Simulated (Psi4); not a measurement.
# C3H3N (E-propargylimine) at BHLYP/def2-SVPD

Aim: the vertical electron affinity of C3H3N (E-propargylimine) at BHLYP/def2-SVPD, from 2 runs. 

Program for the calculation: Psi4 1.11.

2 further runs of the same task are left out: 2 set aside as unsound or not needed.

## Step 1: The molecule

C3H3N: 7 atoms, total charge 0, spin state singlet. As SMILES, `[H]/N=C/C#C`. The shape is that of a PBE0-D4/def2-TZVP optimisation.

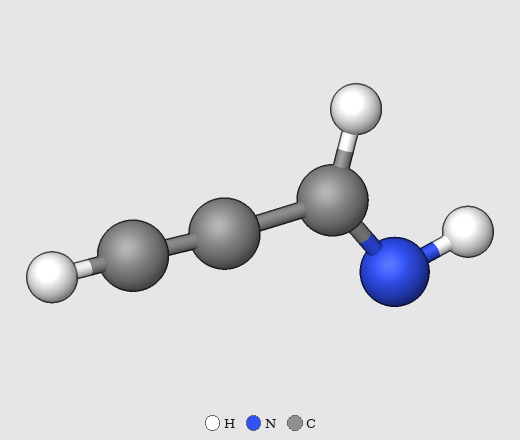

The structure, seen from a chosen angle (hydrogen white, nitrogen blue, carbon grey).

## Step 2: Energy and forces at BHLYP/def2-SVPD

File c3h3n.xyz:

```xyz
7
C3H3N
H      0.841710    -2.014980     1.203370
N      0.102900    -1.529480     0.695820
C      0.496610    -0.371020     0.360310
C     -0.343680     0.528040    -0.365300
C     -0.996310     1.332180    -0.974190
H      1.491240     0.025700     0.594490
H     -1.592480     2.029580    -1.514510
```

File run.py:

```python
import numpy as np
from ase.calculators.psi4 import Psi4
from ase.io import read

atoms = read('c3h3n.xyz')
calc = Psi4(atoms=atoms, method='bhhlyp', basis='def2-SVPD', memory='2200MB', num_threads=1, charge=0, multiplicity=1, label='psi4-calc', reference='rks')
calc.psi4.set_options({'puream': True, 'e_convergence': 1e-09, 'd_convergence': 1e-08, 'scf_type': 'pk', 'dft_radial_points': 99, 'dft_spherical_points': 590})
atoms.calc = calc

forces = atoms.get_forces()
print(f'energy: {atoms.get_potential_energy():.6f} eV')
print('forces / eV A^-1')
print(np.round(forces, 5))
```

Started as:

```bash
$ python run.py
```

psi4-calc.dat:

```text
[...]
  Running in c1 symmetry.
[...]
  Nuclear repulsion =   90.453680095321630
[...]
  Multiplicity = 1
[...]
  Nalpha       = 14
  Nbeta        = 14
[...]
    Number of basis functions: 104
[...]
   @RKS iter   1:  -170.39640901176136   -6.28989e-01   5.12234e-03 ADIIS/DIIS
[...]
   @RKS iter  12:  -170.54789089697442   -2.43574e-11   6.54726e-09 DIIS
[...]
    Orbital Energies [Eh]
    ---------------------
    Doubly Occupied:
       1A    -14.820389     2A    -10.676737     3A    -10.617971
       4A    -10.613774     5A     -1.043787     6A     -0.880421
       7A     -0.758746     8A     -0.620822     9A     -0.607743
      10A     -0.550406    11A     -0.438616    12A     -0.361943
      13A     -0.351257    14A     -0.336777
[...]
  @RKS Final Energy:  -170.54789089697442
   => Energetics <=
    Nuclear Repulsion Energy =             90.4536800953216300
    One-Electron Energy =                -407.6336857085516385
    Two-Electron Energy =                 159.1437563397912527
    DFT Exchange-Correlation Energy =     -12.5116416235356347
    Empirical Dispersion Energy =           0.0000000000000000
    VV10 Nonlocal Energy =                  0.0000000000000000
    Total Energy =                       -170.5478908969744225
[...]
 Multipole Moments:
 ------------------------------------------------------------------------------------
     Multipole            Electronic (a.u.)      Nuclear  (a.u.)        Total (a.u.)
 ------------------------------------------------------------------------------------
 L = 1.  Multiply by 2.5417464519 to convert [e a0] to [Debye]
 Dipole X            :         -0.5020394            1.1142031            0.6121637
 Dipole Y            :          0.2868802            0.2280022            0.5148825
 Dipole Z            :         -0.3264496            0.3547933            0.0283437
 Magnitude           :                                                    0.8004072
[...]
  -Total Gradient:
     Atom            X                  Y                   Z
    ------   -----------------  -----------------  -----------------
       1        0.005262075079    -0.001154401902     0.002629601666
       2       -0.010726179707    -0.006062617720    -0.001762398806
       3        0.001409661014     0.009250446216    -0.003383592540
       4        0.004529549454    -0.005784438698     0.004314870184
       5       -0.001880679529     0.002489905855    -0.001829216576
       6        0.000883128520     0.001865912499    -0.000439528947
       7        0.000522751237    -0.000604277988     0.000470163428
[...]
```

On the terminal:

```text
energy: -4640.844495 eV
forces / eV A^-1
[[-0.27059  0.05936 -0.13522]
 [ 0.55156  0.31175  0.09063]
 [-0.07249 -0.47568  0.17399]
 [-0.23292  0.29745 -0.22188]
 [ 0.09671 -0.12804  0.09406]
 [-0.04541 -0.09595  0.0226 ]
 [-0.02688  0.03107 -0.02418]]
```

It took 17 s on 1 thread of Intel Xeon 6975P-C (Granite Rapids), shared host; peak memory 0.98 GiB.

## Step 3: The doublet anion at the same level

File c3h3n.inp:

```
memory 2200 mb

molecule molecule1 {
  -1 2
  H
  N 1 R2
  C 2 R3 1 A3
  C 3 R4 2 A4 1 D4
  C 4 R5 2 A5 1 D5
  H 3 R6 2 A6 1 D6
  H 5 R7 6 A7 3 D7

  R2 = 1.019391
  R3 = 1.268702
  A3 = 109.9768
  R4 = 1.428603
  A4 = 121.76474
  D4 = 179.99907
  R5 = 1.20138
  A5 = 156.22317
  D5 = 179.99244
  R6 = 1.096137
  A6 = 123.74976
  D6 = -0.00017
  R7 = 1.064768
  A7 = 161.10192
  D7 = -179.99547
  symmetry c1
  no_reorient
  no_com
}

set basis def2-SVPD
set reference uks
set puream true
set e_convergence 1e-09
set d_convergence 1e-08
set scf_type pk
set dft_radial_points 99
set dft_spherical_points 590
set maxiter 100

result, w = gradient("bhhlyp", return_wfn=True)
oeprop(w, "LOWDIN_CHARGES", "QUADRUPOLE", "WIBERG_LOWDIN_INDICES")
```

Started as:

```bash
$ psi4 -n 1 c3h3n.inp c3h3n.out
```

c3h3n.out:

```text
[...]
  Running in c1 symmetry.
[...]
  Nuclear repulsion =   90.453671146567757
[...]
  Multiplicity = 2
[...]
  Nalpha       = 15
  Nbeta        = 14
[...]
    Number of basis functions: 104
[...]
   @UKS iter   1:  -170.20414297949938   -4.36724e-01   7.10904e-03 DIIS/ADIIS
[...]
   @UKS iter  18:  -170.52354722564542   -7.21911e-12   7.43015e-09 DIIS
[...]
   @S^2 Observed:                7.661668034E-01
[...]
    Orbital Energies [Eh]
    ---------------------
    Alpha Occupied:
       1A    -14.544321     2A    -10.396503     3A    -10.385295
       4A    -10.369168     5A     -0.790162     6A     -0.648768
       7A     -0.519400     8A     -0.397675     9A     -0.356443
      10A     -0.300287    11A     -0.221096    12A     -0.131933
      13A     -0.129829    14A     -0.112575    15A      0.063421
    Alpha Virtual:
      16A      0.199443    17A      0.218147    18A      0.258716
      19A      0.281942    20A      0.285363    21A      0.314591
      22A      0.346354    23A      0.363062    24A      0.365657
      25A      0.381907    26A      0.414905    27A      0.416285
[...]
  @UKS Final Energy:  -170.52354722564542
   => Energetics <=
    Nuclear Repulsion Energy =             90.4536711465677570
    One-Electron Energy =                -414.4876071417394883
    Two-Electron Energy =                 166.1812688204202573
    DFT Exchange-Correlation Energy =     -12.6708800508939046
    Empirical Dispersion Energy =           0.0000000000000000
    VV10 Nonlocal Energy =                  0.0000000000000000
    Total Energy =                       -170.5235472256454159
[...]
  -Total Gradient:
     Atom            X                  Y                   Z
    ------   -----------------  -----------------  -----------------
       1        0.000000278529    -0.002249107657    -0.007490844618
       2        0.000000222005    -0.087772598846     0.049581525614
       3        0.000000083393     0.083345001012    -0.062962800897
       4        0.000000725768    -0.008531676200     0.078026018252
       5       -0.000002156601     0.014055973100    -0.059055689864
       6        0.000000328036     0.001842513270    -0.000059999649
       7        0.000000518760    -0.000690693957     0.001961815156
[...]
 Multipole Moments:
 ------------------------------------------------------------------------------------
     Multipole            Electronic (a.u.)      Nuclear  (a.u.)        Total (a.u.)
 ------------------------------------------------------------------------------------
 L = 1.  Multiply by 2.5417464519 to convert [e a0] to [Debye]
 Dipole X            :         -0.0000324            0.0000625            0.0000301
 Dipole Y            :          0.1101818           -0.8078741           -0.6976923
 Dipole Z            :          0.7897996           -0.8755869           -0.0857873
 Magnitude           :                                                    0.7029467
 L = 2.  Multiply by 1.3450342976 to convert [e a0^2] to [Debye ang]
 Quadrupole XX       :        -22.3131768            0.0000002          -22.3131766
 Quadrupole XY       :          0.0019990           -0.0019677            0.0000313
[...]
```

Run time: 32 s. Hardware: 1 thread of Intel Xeon 6975P-C (Granite Rapids), shared host; peak memory 0.99 GiB.

## Step 4: Summary of results

At BHLYP/def2-SVPD:

| quantity | value |
| --- | --- |
| singlet C3H3N: total energy | -170.54789 Eh |
| singlet C3H3N: dipole moment | 2.03 D |
| singlet C3H3N: HOMO energy | -9.16 eV |
| singlet C3H3N: LUMO energy | -0.43 eV |
| singlet C3H3N: HOMO–LUMO gap | 8.74 eV |
| singlet C3H3N: largest force on an atom | 0.640 eV/Å |
| doublet anion: total energy | -170.52355 Eh |
| doublet anion: HOMO energy (highest over α and β) | 1.73 eV |
| doublet anion: LUMO energy (lowest over α and β) | 5.43 eV |
| doublet anion: ⟨S²⟩ | 0.766 |
| doublet anion: largest force on an atom | 5.371 eV/Å |
| vertical electron affinity (to the doublet anion) | -0.662 eV |

**Reading.** The anion lies 0.66 eV (15.3 kcal/mol) above the neutral: the electron isn't bound at this level, and such a value depends on the basis. The largest force (singlet C3H3N) is 0.64 eV/Å: the shape isn't a stationary point for this species at this level. The HOMO (doublet anion) lies at positive energy, 1.73 eV; only total energies tell whether the electron is bound.
